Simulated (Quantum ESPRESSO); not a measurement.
## Wannier-interpolated electron–phonon scattering in ZrB2 (P6/mmm)

Aim: the electron–phonon coupling and the phonon-limited resistivity of ZrB2 (P6/mmm), by Wannier interpolation to fine meshes.

Calculated with Quantum ESPRESSO 7.5; DFT PBE, scalar-relativistic, plane waves, PseudoDojo 0.4.1 norm-conserving pseudopotentials.

## Step 1: Starting point

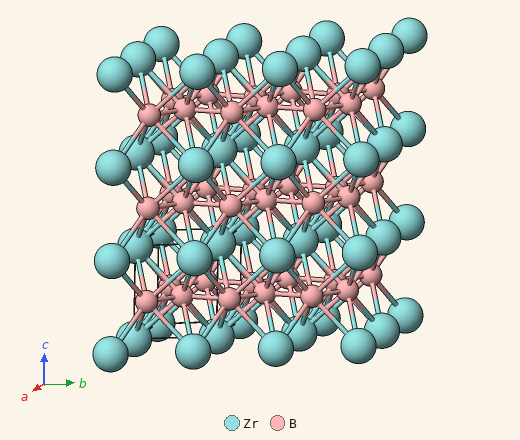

The cell as given, slightly off an axis (zirconium light teal, boron pink). 2×3×3 cells are drawn. Some periodic images of atoms are drawn too.

## Step 2: Relaxation

The cell is relaxed under the functional used for all that follows.

File relax.in:

```
&control
   calculation = 'vc-relax'
   prefix = 'x'
   outdir = './tmp'
   pseudo_dir = './pseudo'
   tprnfor = .true.
   tstress = .true.
   etot_conv_thr = 1.0d-05
   forc_conv_thr = 4.0d-04
/
&system
   ibrav = 0
   nat = 3
   ntyp = 2
   ecutwfc = 76.0
   occupations = 'smearing'
   smearing = 'mv'
   degauss = 0.02
/
&electrons
   conv_thr = 1.0d-11
/
&ions
/
&cell
   press_conv_thr = 0.4
/
ATOMIC_SPECIES
 Zr     91.2240  Zr.upf
 B      10.8100  B.upf
CELL_PARAMETERS angstrom
     3.170000000    0.000000000    0.000000000
    -1.585000000    2.745300530    0.000000000
     0.000000000    0.000000000    3.533000000
ATOMIC_POSITIONS crystal
 Zr     0.000000000   0.000000000   0.000000000
 B      0.333333333   0.666666667   0.500000000
 B      0.666666667   0.333333333   0.500000000
K_POINTS automatic
 9 9 6 0 0 0
```

Launch:

```console
$ OMP_NUM_THREADS=1 mpirun -n 8 pw.x -nk 8 -in relax.in > relax.out
```

The program printed:

```text
Program PWSCF v.7.5

     This program is part of the open-source Quantum ESPRESSO suite
     for quantum simulation of materials; please cite
         "P. Giannozzi et al., J. Phys.:Condens. Matter 21 395502 (2009);
         "P. Giannozzi et al., J. Phys.:Condens. Matter 29 465901 (2017);
         "P. Giannozzi et al., J. Chem. Phys. 152 154105 (2020);
     in publications or presentations arising from this work. More details at

     Message from routine setup:
     using ibrav=0 with symmetry is DISCOURAGED, use correct ibrav instead

     G-vector sticks info
     --------------------
     sticks:   dense  smooth     PW     G-vecs:    dense   smooth      PW
     Sum         745     745    223                18541    18541    3051

     Using Slab Decomposition

     bravais-lattice index     =            0
     lattice parameter (alat)  =       5.9904  a.u.
     unit-cell volume          =     207.4863 (a.u.)^3
     number of atoms/cell      =            3
     number of atomic types    =            2
     number of electrons       =        18.00
     number of Kohn-Sham states=           13
     kinetic-energy cutoff     =      76.0000  Ry
     charge density cutoff     =     304.0000  Ry
     scf convergence threshold =      1.0E-11
     mixing beta               =       0.7000
     number of iterations used =            8  plain     mixing
     energy convergence thresh.=      1.0E-05
     force convergence thresh. =      4.0E-04
     press convergence thresh. =      4.0E-01
     Exchange-correlation= PBE
                           (   1   4   3   4   0   0   0)
     nstep                     =           50

     celldm(1)=   5.990432  celldm(2)=   0.000000  celldm(3)=   0.000000
     celldm(4)=   0.000000  celldm(5)=   0.000000  celldm(6)=   0.000000

     crystal axes: (cart. coord. in units of alat)
               a(1) = (   1.000000   0.000000   0.000000 )
               a(2) = (  -0.500000   0.866025   0.000000 )
               a(3) = (   0.000000   0.000000   1.114511 )
[...]
estimated scf accuracy    <       0.00050674 Ry
     estimated scf accuracy    <       0.00082956 Ry
     estimated scf accuracy    <       0.00000350 Ry
     estimated scf accuracy    <       0.00000374 Ry
     estimated scf accuracy    <       0.00000008 Ry
     estimated scf accuracy    <       0.00000003 Ry
     estimated scf accuracy    <          1.2E-09 Ry
     number of k points=    48  Marzari-Vanderbilt smearing, width (Ry)=  0.0200
     estimated scf accuracy    <       0.26576375 Ry
     estimated scf accuracy    <       0.27508419 Ry
     estimated scf accuracy    <       0.00050973 Ry
     estimated scf accuracy    <       0.00103301 Ry
     estimated scf accuracy    <       0.00000478 Ry
     estimated scf accuracy    <       0.00000423 Ry
     estimated scf accuracy    <       0.00000008 Ry
     estimated scf accuracy    <       0.00000003 Ry
     estimated scf accuracy    <          1.7E-09 Ry
     estimated scf accuracy    <          4.4E-13 Ry
     estimated scf accuracy    <          4.8E-13 Ry
     estimated scf accuracy    <          1.1E-13 Ry
     the Fermi energy is    15.8986 ev
!    total energy              =    -113.22863889 Ry
     estimated scf accuracy    <          9.3E-14 Ry
     convergence has been achieved in  13 iterations
          total   stress  (Ry/bohr**3)                   (kbar)     P=        0.10
   JOB DONE.
```

It took 15 s on 8 MPI ranks of Arm Neoverse V2, shared host; 2 min of CPU time.

This step gave:

```
free energy     : -1540.5541 eV
pressure        : 0.009667 GPa
volume per atom : 10.28 Å³/atom
```

The volume ends at 10.28 Å³ an atom, +0.3 % from the start.

## Step 3: Ground state

Linear response needs a tightly converged ground state.

File scf.in:

```
&control
   calculation = 'scf'
   prefix = 'x'
   outdir = './tmp'
   pseudo_dir = './pseudo'
   tprnfor = .true.
   tstress = .true.
/
&system
   ibrav = 0
   nat = 3
   ntyp = 2
   ecutwfc = 76.0
   occupations = 'smearing'
   smearing = 'mv'
   degauss = 0.02
/
&electrons
   conv_thr = 1.0d-12
/
ATOMIC_SPECIES
 Zr     91.2240  Zr.upf
 B      10.8100  B.upf
CELL_PARAMETERS angstrom
     3.172264100    0.000000000    0.000000000
    -1.586132100    2.747261300    0.000000000
     0.000000000    0.000000000    3.540224100
ATOMIC_POSITIONS crystal
 Zr     0.000000000   0.000000000   0.000000000
 B      0.333333300   0.666666700   0.500000000
 B      0.666666700   0.333333300   0.500000000
K_POINTS automatic
 9 9 6 0 0 0
```

Launch:

```console
$ OMP_NUM_THREADS=1 mpirun -n 8 pw.x -nk 8 -in scf.in > scf.out
```

The program printed:

```text
[banner, memory and clock lines left out]
[...]
number of Kohn-Sham states=           13
     number of k points=    48  Marzari-Vanderbilt smearing, width (Ry)=  0.0200
     estimated scf accuracy    <       0.25124942 Ry
     estimated scf accuracy    <       0.23909993 Ry
     estimated scf accuracy    <       0.00051401 Ry
     estimated scf accuracy    <       0.00085369 Ry
     estimated scf accuracy    <       0.00000337 Ry
     estimated scf accuracy    <       0.00000340 Ry
     estimated scf accuracy    <       0.00000008 Ry
     estimated scf accuracy    <       0.00000002 Ry
     estimated scf accuracy    <          1.0E-09 Ry
     estimated scf accuracy    <          7.1E-12 Ry
     estimated scf accuracy    <          1.1E-12 Ry
     the Fermi energy is    15.8986 ev
!    total energy              =    -113.22863888 Ry
     estimated scf accuracy    <          2.1E-14 Ry
     convergence has been achieved in  12 iterations
          total   stress  (Ry/bohr**3)                   (kbar)     P=        0.10
```

The job ended after 4.3 s (8 MPI ranks).

Numbers from this step:

| Property | Result |
| --- | --- |
| Fermi energy | 15.90 eV |

The Fermi level lies at 15.90 eV and the pressure is 0.0097 GPa.

(Continued in part 2 of 5.)

[The logs of pw.x and epw.x are selected lines.]

[Logs are printed without paths, hosts, clocks, repeated set-up lines and the standing remarks that a program may print on its own settings, such as how far it seeks lower states.]

[Hosts, paths, dates, database ids (printed as entryN), source tags and the programs' standing remarks are cut or masked in the printed files.]
